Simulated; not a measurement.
ClGe₂H₃Si

```yaml
atoms:
  - { symbol: Cl, position_ang: [1.5232, 0.2364, 2.2077] }
  - { symbol: Ge, position_ang: [0.1471, 1.9337, 0.9283] }
  - { symbol: Ge, position_ang: [-0.6754, 0.7300, 3.0450] }
  - { symbol: Si, position_ang: [-1.0922, -0.0969, 0.5074] }
  - { symbol: H, position_ang: [-2.5219, -0.0087, 0.0701] }
  - { symbol: H, position_ang: [-0.4434, -1.3580, 0.0402] }
  - { symbol: H, position_ang: [-1.3292, -0.6664, 2.0486] }
```

Geometry: r2SCAN-D4/def2-SVP.

These are results of isolated molecule in a Gaussian basis; Kohn-Sham density functional theory, functional PBE0, not measurements.

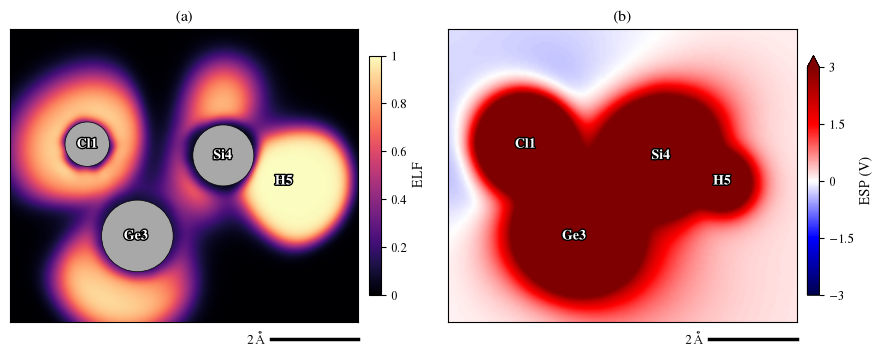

Figure 1. (a) electron localisation function; (b) electrostatic potential on the plane of atoms Ge3, Si4 and H5. Grey discs cover the atomic cores in the ELF map.

Question: Read the bonding off the picture.

Answer: The section cuts through Cl, Ge, Si and H sites. Ge–Cl (2.40 Å): the ELF peaks at about 0.85 in the valence shell of Cl, 0.8 Å from its nucleus, and is about 0.55 at the midpoint. Si–H (1.50 Å): the ELF climbs to about 1 towards the hydrogen, as it does in any bond to H. Si–Ge (2.70 Å): the ELF peaks at about 0.65 in the valence shell of Si, 1.1 Å from its nucleus, and is about 0.50 at the midpoint. The ELF also peaks beside Cl1, away from the bonds: lone-pair regions. In this plane, outside the dense part of the molecule, the potential is most negative (−0.3 V) near Cl1.

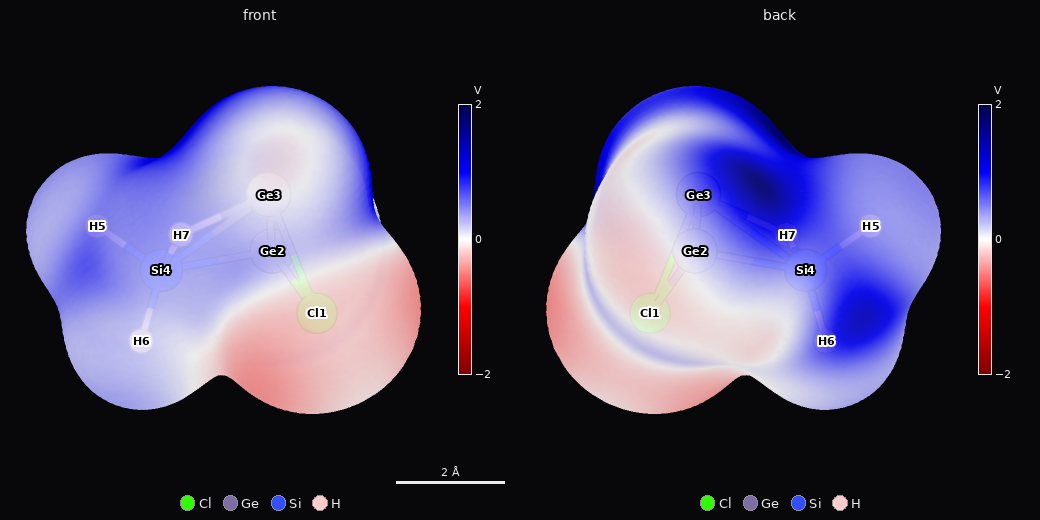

Figure 2. The electrostatic potential painted on the density surface at 0.002 e/bohr³, seen from the front and from behind; red is negative and blue positive.

Question: Which sites attract a positive test charge, and which a negative one?

Answer: A positive charge is drawn to the negative regions and a negative charge to the positive ones. The most negative region (about −0.4 V, or −9 kcal/mol for a unit charge) lies over Cl1, the most positive (about +1.7 V, or +39 kcal/mol for a unit charge) over Ge2 and Ge3.

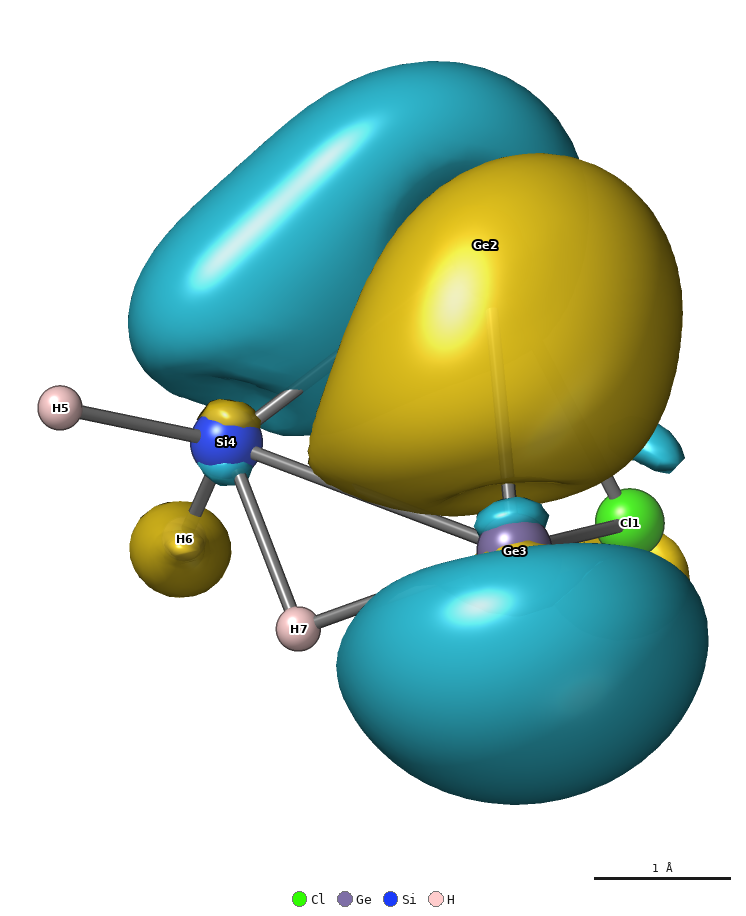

Figure 3. The HOMO at ±0.1 Å⁻³ᐟ² (yellow and cyan are the two phases), seen from one side.

Question: Where does this orbital lie, and at what energy?

Answer: It lies mainly on Ge3 (about 40 %), Ge2 (about 40 %) and Si4 (about 15 %). Its energy is −6.11 eV.

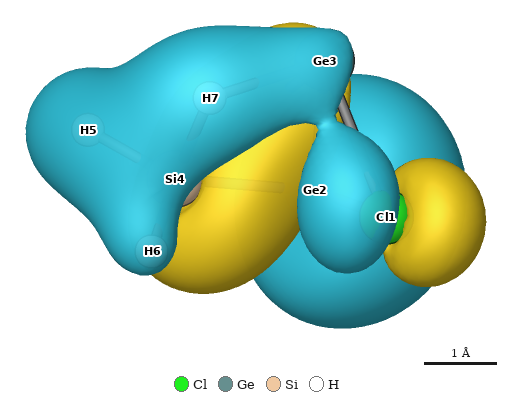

Figure 4. The HOMO−1 at ±0.06 Å⁻³ᐟ² (yellow and cyan are the two phases), seen at a tilt.

Question: What is the character of this orbital?

Answer: Its weight (Hirshfeld) is mainly on Ge2 (about 55 %), Si4 (about 25 %), Cl1 (about 5 %) and Ge3 (about 5 %). Its energy is −7.10 eV.

The run behind this (7 atoms in its input) took 7.5 s (wall time) on 2 threads of Intel Xeon 6975P-C (Granite Rapids). Launch command: `dft run input.yaml --threads 2 --pin off --max-ram 4350MiB --events-out events.jsonl --progress --plain --runs-dir runs`. The host was shared, and the program was a development build.
